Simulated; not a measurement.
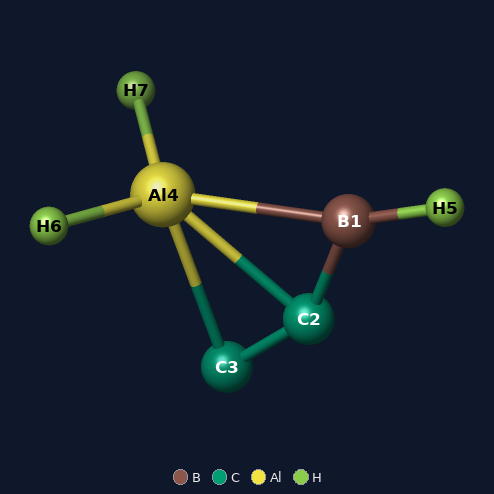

Numbered structure. State: charge −1, singlet. The computed structure is the end point of a PBE0-D4/def2-TZVPD optimisation. No frequency run is at hand to confirm it as a minimum.

What are the angles C2–B1–Al4, C2–B1–H5, Al4–B1–H5, B1–C2–C3, B1–C2–Al4, C3–C2–Al4, C2–C3–Al4, B1–Al4–C2, B1–Al4–C3, B1–Al4–H6, C2–Al4–C3, C2–Al4–H6, C3–Al4–H6, H6–Al4–H7?

| angle | degrees |
| --- | --- |
| C2–B1–Al4 | 67.5 |
| C2–B1–H5 | 129.9 |
| Al4–B1–H5 | 162.6 |
| B1–C2–C3 | 150.4 |
| B1–C2–Al4 | 71.8 |
| C3–C2–Al4 | 78.6 |
| C2–C3–Al4 | 67.2 |
| B1–Al4–C2 | 40.7 |
| B1–Al4–C3 | 75.0 |
| B1–Al4–H6 | 119.1 |
| C2–Al4–C3 | 34.2 |
| C2–Al4–H6 | 120.7 |
| C3–Al4–H6 | 109.5 |
| H6–Al4–H7 | 115.6 |

A run of the PBE0-D4/def2-TZVPD calculation behind this (7 atoms in its input) took 24 s (wall time) on 2 threads of Arm Neoverse V2. The host was shared, so the time is rough. The program was a development build.
